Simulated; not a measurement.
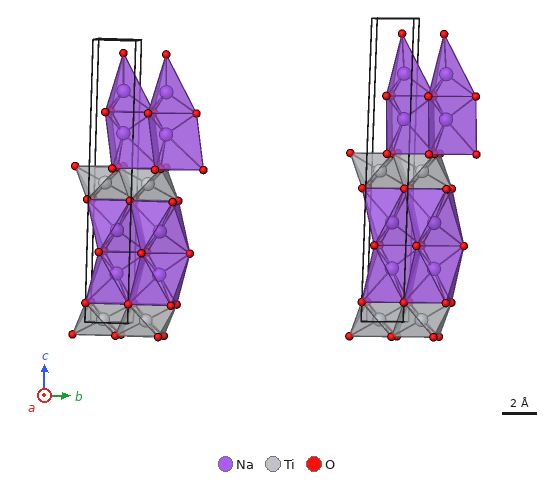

Two geometries of solid Na2TiO3 (a generated structure, set up in P1) (coarse preliminary run), drawn at one scale. One is the start of a relaxation, the other its converged end. The picture is a polyhedral view of the cell of the calculation, repeated 1 × 2 × 1 with one cell outlined, seen from a free direction.

Computed with DFT PBE, scalar-relativistic, plane waves, PAW. (plane-wave cutoff 420 eV; k-point mesh 6 × 6 × 1; occupations gaussian; smearing width 0.1 eV; no spin polarisation; cell and atoms relaxed; force threshold 0.04 eV/Å; at most 70 steps)

Q: Which geometry has the lower energy?

A: The right one is the relaxed one. The largest move relative to the cell is that of a Na atom, 0.33 Å roughly along [1 2 0]. By element the largest moves are Na 0.33 Å, O 0.32 Å, Ti 0.24 Å. Cell: a 3.120 → 3.073 Å (−1.5 %), b 3.122 → 3.075 Å (−1.5 %), c 16.774 → 18.004 Å (+7.3 %), α 88.0° → 86.4°, β 87.8° → 86.4°, γ 60.4° → 60.1°. Volume +3.6 %. Near-neighbour distances that change, for instance: Na–O 3.136 → 2.755 Å, Na–O 2.329 → 2.684 Å, Na–O 2.962 → 2.716 Å, Na–Na 2.505 → 2.689 Å. Bond angles that change, for instance: Na–O–Ti 145.5° → 160.2°, O–Na–O 96.7° → 87.8°, Na–O–Ti 105.3° → 96.8°. The space group stays P1 (No. 1). After 8 accepted moves (10 points after the start) the energy has fallen by 25.9 meV per atom. The largest force component goes from 0.11 to 0.0046 eV/Å. Pressure: 3.03 GPa at the start and 0.02 GPa at the end. The SCF was repeated twice at an unchanged geometry on a basis and grid sized afresh for the cell, which shifted the energy by 3.0 meV per atom at most. Cost: 3 min on 1 thread of Arm Neoverse V1, on a shared host, peak memory 0.45 GiB.
